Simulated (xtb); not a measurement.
**GFN2-xTB run of C4H10F3NV (V(NEt2)F3)**

Wanted: a geometry optimisation of C4H10F3NV (V(NEt2)F3). 

Program for the calculation: xtb 6.7.1.

2 further runs of the same task are left out: 2 set aside as unsound or not needed.

## 1. Starting point

C4H10F3NV: 19 atoms, total charge 0, spin state doublet. SMILES: `CC[N](CC)[V]([F])([F])[F]`. All atoms were displaced at random from a relaxed shape. The run starts from this shape.

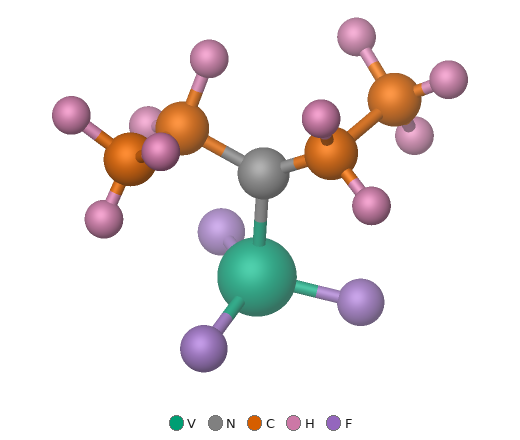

Viewed from a chosen angle; vanadium teal, nitrogen grey, carbon orange, hydrogen pink, fluorine purple.

## 2. A geometry optimisation at GFN2-xTB

Contents of xcontrol:

```
$opt
   engine=rf
$end
```

Contents of start.xyz:

```xyz
19

V     -0.028030    -0.043680    -2.091070
N     -0.083100     0.011040    -0.206590
C      0.314570    -1.227880     0.430740
C      1.696350    -1.369780     0.558460
C     -0.232600     1.122380     0.440790
C     -1.727120     1.399480     0.710600
H     -0.185670    -2.112020    -0.068940
H     -0.209480    -1.063440     1.477650
H      2.228550    -1.526970    -0.303160
H      2.181390    -0.563060     1.215910
H      1.938710    -2.300790     1.194970
H      0.283440     1.220470     1.381060
H      0.117520     2.051230    -0.037910
H     -2.326400     1.431890    -0.259510
H     -2.219920     0.430690     1.283950
H     -1.978080     2.216320     1.205320
F      1.741700     0.019010    -2.439330
F     -0.683460     1.443570    -2.430360
F     -1.119330    -1.299250    -2.256960
```

Run with:

```console
$ xtb --input xcontrol -o tight -u 1 -- start.xyz > xtb.out
```

Output:

```text
* xtb version 6.7.1
   ID    Z sym.   atoms
    1   23 V      1
    2    7 N      2
    3    6 C      3-6
    4    1 H      7-16
    5    9 F      17-19

           -------------------------------------------------
          |                Calculation Setup                |
           -------------------------------------------------

          program call               : xtb --input xcontrol -o tight -u 1 -- start.xyz
          coordinate file            : start.xyz
          omp threads                :                     1

molecular fragmentation (1/2 indicates fragments):
1111111211112111122
# atoms in fragment 1/2:    15     4
 fragment masses (1/2) :      140.05       40.01
CMA distance (Bohr)    :   3.204
constraining FC (au)   :  0.0500

           -------------------------------------------------
          |                 G F N 2 - x T B                 |
           -------------------------------------------------

      * Hamiltonian:
        H0-scaling (s, p, d)           1.850000    2.230000    2.230000
        zeta-weighting                 0.500000
      * Dispersion:
        s8                             2.700000
        a1                             0.520000
        a2                             5.000000
        s9                             5.000000
      * Repulsion:
        kExp                           1.500000    1.000000
        rExp                           1.000000
      * Coulomb:
        alpha                          2.000000
        third order                    shell-resolved
        anisotropic                    true
        a3                             3.000000
        a5                             4.000000
        cn-shift                       1.200000
        cn-exp                         4.000000
        max-rad                        5.000000

          ...................................................
          :                      SETUP                      :
          :.................................................:
          :  # basis functions                  52          :
          :  # atomic orbitals                  51          :
          :  # shells                           29          :
          :  # electrons                        57          :
          :  max. iterations                   250          :
          :  Hamiltonian                  GFN2-xTB          :
          :  restarted?                      false          :
          :  GBSA solvation                  false          :
          :  PC potential                    false          :
          :  electronic temp.          300.0000000     K    :
          :  accuracy                    1.0000000          :
          :  -> integral cutoff          0.2500000E+02      :
          :  -> integral neglect         0.1000000E-07      :
          :  -> SCF convergence          0.1000000E-05 Eh   :
          :  -> wf. convergence          0.1000000E-03 e    :
          :  Broyden damping             0.4000000          :
          :  net charge                          0          :
          :  unpaired electrons                  1          :
          ...................................................

 iter      E             dE          RMSdq      gap      omega  full diag
   1    -27.7212518 -0.277213E+02  0.167E+01    1.06       0.0  T
   2    -28.5153403 -0.794088E+00  0.157E+01    1.13       1.0  T
   3    -31.9553393 -0.344000E+01  0.782E+00    0.34       1.0  T
[... 15 lines of this table left out ...]
  19    -33.1214986  0.973444E-12  0.288E-04    0.56      79.7  T

   *** convergence criteria satisfied after 19 iterations ***

         #    Occupation            Energy/Eh            Energy/eV
      -------------------------------------------------------------
         1        2.0000           -0.8283668             -22.5410
       ...           ...                  ...                  ...
        23        2.0000           -0.4663114             -12.6890
        24        2.0000           -0.4641871             -12.6312
        25        2.0000           -0.4616997             -12.5635
[... 8 lines of this table left out ...]
        34                         -0.0330871              -0.9003
       ...                                ...                  ...
        51                          0.9283619              25.2620
      -------------------------------------------------------------
                  HL-Gap            0.0207317 Eh            0.5641 eV
             Fermi-level           -0.3542751 Eh           -9.6403 eV

 SCC (total)                   0 d,  0 h,  0 min,  0.030 sec
 SCC setup                      ...        0 min,  0.000 sec (  0.559%)
 Dispersion                     ...        0 min,  0.000 sec (  0.417%)
 classical contributions        ...        0 min,  0.000 sec (  0.143%)
 integral evaluation            ...        0 min,  0.004 sec ( 12.113%)
 iterations                     ...        0 min,  0.017 sec ( 57.303%)
 molecular gradient             ...        0 min,  0.009 sec ( 28.243%)
 printout                       ...        0 min,  0.000 sec (  1.171%)

[... 3 lines left out ...]
         :: total energy             -32.848647315529 Eh    ::
[... 40 lines left out ...]
          :   grad. convergence          0.8000000E-03 Eh/α :
[... 43 lines left out ...]
 * total energy  :   -32.9038788 Eh     change       -0.5523152E-01 Eh
[... 33 lines left out ...]
 * total energy  :   -32.9216798 Eh     change       -0.1890604E-02 Eh
[... 33 lines left out ...]
 * total energy  :   -32.9223902 Eh     change       -0.1746437E-03 Eh
[... 33 lines left out ...]
 * total energy  :   -32.9224840 Eh     change       -0.3461530E-04 Eh
[... 37 lines left out ...]
 * total energy  :   -32.9225195 Eh     change       -0.1543018E-04 Eh
[... 35 lines left out ...]
 * total energy  :   -32.9225510 Eh     change       -0.1349854E-04 Eh
[... 35 lines left out ...]
 * total energy  :   -32.9226270 Eh     change       -0.2935399E-04 Eh
[... 35 lines left out ...]
 * total energy  :   -32.9227432 Eh     change       -0.5945742E-04 Eh
[... 33 lines left out ...]
 * total energy  :   -32.9227774 Eh     change       -0.8510266E-04 Eh
[... 35 lines left out ...]
 * total energy  :   -32.9228401 Eh     change       -0.4465460E-04 Eh
[... 46 lines left out ...]
 * total energy  :   -32.9229287 Eh     change       -0.3837489E-04 Eh
[... 37 lines left out ...]
 * total energy  :   -32.9229768 Eh     change       -0.2077550E-04 Eh
[... 37 lines left out ...]
 * total energy  :   -32.9230126 Eh     change       -0.1643939E-04 Eh
[... 37 lines left out ...]
 * total energy  :   -32.9230285 Eh     change       -0.6285025E-05 Eh
[... 33 lines left out ...]
 * total energy  :   -32.9230401 Eh     change       -0.5403845E-05 Eh
[... 37 lines left out ...]
 * total energy  :   -32.9230474 Eh     change       -0.3430860E-05 Eh
[... 35 lines left out ...]
 * total energy  :   -32.9230528 Eh     change       -0.2425863E-05 Eh
[... 35 lines left out ...]
 * total energy  :   -32.9230565 Eh     change       -0.1711751E-05 Eh
[... 35 lines left out ...]
 * total energy  :   -32.9230589 Eh     change       -0.9385430E-06 Eh
[... 7 lines left out ...]
 total energy gain   :        -0.0744116 Eh      -46.6940 kcal/mol
[... 61 lines left out ...]
          |                Final Singlepoint                |
[... 19 lines left out ...]
          :  -> wf. convergence          0.1000000E-03 e    :
[... 39 lines left out ...]
         :: total energy             -32.923058907675 Eh    ::
[... 13 lines left out ...]
           -------------------------------------------------
          |                Property Printout                |
           -------------------------------------------------

    * Orbital Energies and Occupations

         #    Occupation            Energy/Eh            Energy/eV
      -------------------------------------------------------------
         1        2.0000           -0.8275259             -22.5181
       ...           ...                  ...                  ...
        17        2.0000           -0.4913803             -13.3711
        18        2.0000           -0.4889657             -13.3054
        19        2.0000           -0.4823558             -13.1256
[... 20 lines of this table left out ...]
        40                          0.1315677               3.5801
       ...                                ...                  ...
        51                          1.0266645              27.9370
      -------------------------------------------------------------
                  HL-Gap            0.0391582 Eh            1.0655 eV
             Fermi-level           -0.3538888 Eh           -9.6298 eV

     #   Z          covCN         q      C6AA      α(0)
     1  23 V        3.195     0.503   123.785    20.883
     2   7 N        2.610    -0.102    23.248     7.161
     3   6 C        3.970    -0.003    20.558     6.442
[... 15 lines of this table left out ...]
    19   9 F        0.675    -0.315    12.510     4.175

 Mol. C6AA /au·bohr⁶  :       3463.906115
 Mol. C8AA /au·bohr⁸  :     109003.181823
 Mol. α(0) /au        :         89.228317

Wiberg/Mayer (AO) data.
largest (>0.10) Wiberg bond orders for each atom

 ---------------------------------------------------------------------------
     #   Z sym  total        # sym  WBO       # sym  WBO       # sym  WBO
 ---------------------------------------------------------------------------
     1  23 V    5.321 --     2 N    1.445    18 F    1.132    17 F    1.102
                            19 F    1.088     3 C    0.102
     2   7 N    3.578 --     1 V    1.445     3 C    0.995     5 C    0.992
     3   6 C    3.978 --     2 N    0.995     4 C    0.987     8 H    0.948
                             7 H    0.914     1 V    0.102
     4   6 C    3.989 --     3 C    0.987    11 H    0.981    10 H    0.979
                             9 H    0.962
     5   6 C    3.974 --     2 N    0.992     6 C    0.984    12 H    0.957
                            13 H    0.924
     6   6 C    3.989 --     5 C    0.984    16 H    0.980    15 H    0.976
                            14 H    0.950
     7   1 H    0.991 --     3 C    0.914
     8   1 H    0.994 --     3 C    0.948
     9   1 H    0.993 --     4 C    0.962
[... 9 lines of this table left out ...]
    19   9 F    1.224 --     1 V    1.088
 ---------------------------------------------------------------------------

Topologies differ in total number of bonds
Writing topology from bond orders to xtbtopo.mol

molecular dipole:
                 x           y           z       tot (Debye)
 q only:        0.189      -0.097       2.749
   full:        0.084      -0.343       1.720       4.463
molecular quadrupole (traceless):
                xx          xy          yy          xz          yz          zz
 q only:        3.170      -3.642       6.018      -0.454       1.188      -9.188
  q+dip:       -1.770      -2.427       2.179       0.388       2.559      -0.410
   full:       -0.864      -2.334       2.754       0.422       2.238      -1.891

           -------------------------------------------------
          |                Geometry Summary                 |
           -------------------------------------------------

      molecular mass/u    :      180.0657288
   center of mass at/Å    :       -0.1040709      -0.0152644      -1.1597961
  moments of inertia/u·Å² :        0.3625556E+03   0.4268476E+03   0.5804944E+03
rotational constants/cm⁻¹ :        0.4649668E-01   0.3949333E-01   0.2904013E-01

 * 18 selected distances

     #   Z          #   Z                                           value/Å
     1  23 V        2   7 N                                       1.7553602 (max)
     2   7 N        3   6 C                                       1.4423368
     3   6 C        4   6 C                                       1.5315752
     2   7 N        5   6 C                                       1.4433448
     5   6 C        6   6 C                                       1.5320896
     3   6 C        7   1 H                                       1.1006348
     3   6 C        8   1 H                                       1.0984234
     4   6 C        9   1 H                                       1.0893948
     4   6 C       10   1 H                                       1.0880972
     4   6 C       11   1 H                                       1.0866576
     5   6 C       12   1 H                                       1.0957311
     5   6 C       13   1 H                                       1.0976769
     6   6 C       14   1 H                                       1.0917480
     6   6 C       15   1 H                                       1.0891219
     6   6 C       16   1 H                                       1.0866436 (min)
     1  23 V       17   9 F                                       1.6785939
     1  23 V       18   9 F                                       1.7297924
     1  23 V       19   9 F                                       1.6689382

 * 5 distinct bonds (by element types)

   Z      Z             #   av. dist./Å        max./Å        min./Å
   1 H    6 C          10     1.0924129     1.1006348     1.0866436
   6 C    6 C           2     1.5318324     1.5320896     1.5315752
   6 C    7 N           2     1.4428408     1.4433448     1.4423368
   7 N   23 V           1     1.7553602     1.7553602     1.7553602
   9 F   23 V           3     1.6924415     1.7297924     1.6689382

optimized geometry written to: xtbopt.xyz

           -------------------------------------------------
          | TOTAL ENERGY              -32.923058907675 Eh   |
          | GRADIENT NORM               0.000127214014 Eh/α |
          | HOMO-LUMO GAP               1.065548064978 eV   |
           -------------------------------------------------

------------------------------------------------------------------------
------------------------------------------------------------------------
 total:
 * wall-time:     0 d,  0 h,  0 min,  0.852 sec
 *  cpu-time:     0 d,  0 h,  0 min,  0.852 sec
 * ratio c/w:     1.000 speedup
 SCF:
 * wall-time:     0 d,  0 h,  0 min,  0.030 sec
 *  cpu-time:     0 d,  0 h,  0 min,  0.030 sec
 * ratio c/w:     1.000 speedup
 ANC optimizer:
 * wall-time:     0 d,  0 h,  0 min,  0.804 sec
 *  cpu-time:     0 d,  0 h,  0 min,  0.804 sec
 * ratio c/w:     1.000 speedup
```

Standard error:

```text
normal termination of xtb
```

It also wrote xtbopt.xyz:

```text
19
 energy: -32.923058907675 gnorm: 0.000127214014 xtb: 6.7.1
V           -0.18503766925783       -0.07633875440801       -2.05667589383320
N           -0.00234945823346       -0.03370765336754       -0.31136895550461
C            0.35710965745461       -1.24266545824006        0.38830609374201
C            1.84849016303836       -1.24747800548951        0.73685051444714
C           -0.28121859182521        1.11151919529128        0.52165637242974
C           -1.79641164333218        1.31674785223459        0.61845151747408
H            0.13947183068575       -2.09319649783755       -0.27549160575675
H           -0.24781790934132       -1.34218494784345        1.29972926710736
H            2.42920140165542       -1.10671315438515       -0.17405037158647
H            2.08260264453452       -0.44245972554733        1.43045866944270
H            2.12454313670768       -2.19482859212439        1.19198355193039
H            0.14357340484839        0.97128182756740        1.52191218767213
H            0.17476238489615        1.99625808139435        0.05882497810252
H           -2.20382873747156        1.43949380392352       -0.38696288049578
H           -2.26388940199544        0.45079412307242        1.08511527203473
H           -2.02183717703601        2.20237965992816        1.20635778701167
F            1.35932253444294       -0.57301879055349       -2.48788071728951
F           -0.31994468247636        1.61273276307449       -2.40455325153283
F           -1.62770188729418       -0.90940572668995       -2.15704253539525
```

It took 0.89 s on 1 thread of Intel Xeon at 2.70GHz, shared host.

The path in brief:

| step | energy from the first frame kept (eV) |
| --- | --- |
| 0 | 0.0000 |
| 2 | -1.9359 |
| 4 | -2.0019 |
| 6 | -2.0083 |
| 8 | -2.0097 |
| 10 | -2.0107 |
| 12 | -2.0123 |
| 14 | -2.0146 |
| 16 | -2.0149 |
| 18 | -2.0177 |
| 20 | -2.0203 |
| 22 | -2.0220 |
| 24 | -2.0231 |
| 26 | -2.0238 |
| 28 | -2.0242 |
| 30 | -2.0244 |
| 32 | -2.0246 |
| 34 | -2.0247 |
| 36 | -2.0248 |
| 37 | -2.0248 |

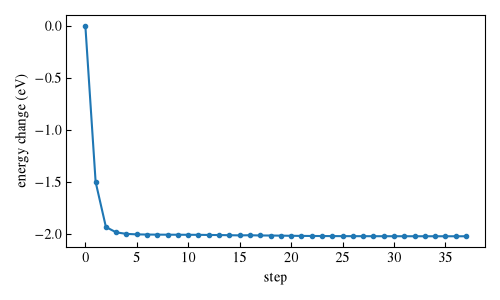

Energy along the run.

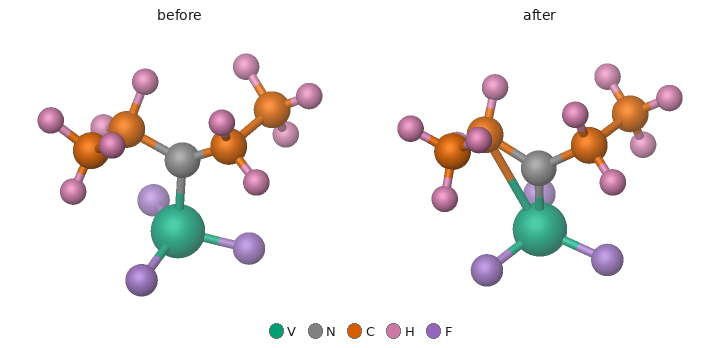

Before and after, at one scale.

After the run. Some bond lengths: V1–N2 1.755 Å, N2–C3 1.442 Å, C3–C4 1.532 Å, N2–C5 1.443 Å, C5–C6 1.532 Å, V1–F17 1.679 Å, V1–F18 1.730 Å, V1–F19 1.669 Å, C3–H7 1.101 Å, C3–H8 1.098 Å, C4–H9 1.089 Å, C4–H10 1.088 Å, C4–H11 1.087 Å, C5–H12 1.096 Å, C5–H13 1.098 Å, C6–H14 1.092 Å. Some angles: V1–N2–C3 119.2°, V1–N2–C5 125.0°, C3–N2–C5 115.7°, N2–V1–F17 99.6°, N2–V1–F18 100.6°, N2–V1–F19 99.3°, F17–V1–F18 108.0°, F17–V1–F19 129.2°, F18–V1–F19 114.1°, N2–C3–C4 110.8°.

## 3. What came out

Level: GFN2-xTB.

| quantity | value |
| --- | --- |
| total energy at the end | -32.92306 Eh |
| dipole moment | 4.46 D |
| HOMO energy (partly filled) | -9.53 eV |
| LUMO energy | -8.46 eV |
| dispersion energy | -34.10 kJ/mol |
| mean polarisability (D4 model) | 89.2 bohr³ |

In words: At the final geometry: Some bond lengths: V1–N2 1.755 Å, N2–C3 1.442 Å, C3–C4 1.532 Å, N2–C5 1.443 Å, C5–C6 1.532 Å, V1–F17 1.679 Å, V1–F18 1.730 Å, V1–F19 1.669 Å, C3–H7 1.101 Å, C3–H8 1.098 Å, C4–H9 1.089 Å, C4–H10 1.088 Å, C4–H11 1.087 Å, C5–H12 1.096 Å, C5–H13 1.098 Å, C6–H14 1.092 Å. Some angles: V1–N2–C3 119.2°, V1–N2–C5 125.0°, C3–N2–C5 115.7°, N2–V1–F17 99.6°, N2–V1–F18 100.6°, N2–V1–F19 99.3°, F17–V1–F18 108.0°, F17–V1–F19 129.2°, F18–V1–F19 114.1°, N2–C3–C4 110.8°. The optimisation took 38 steps and changed the energy by -2.025 eV.
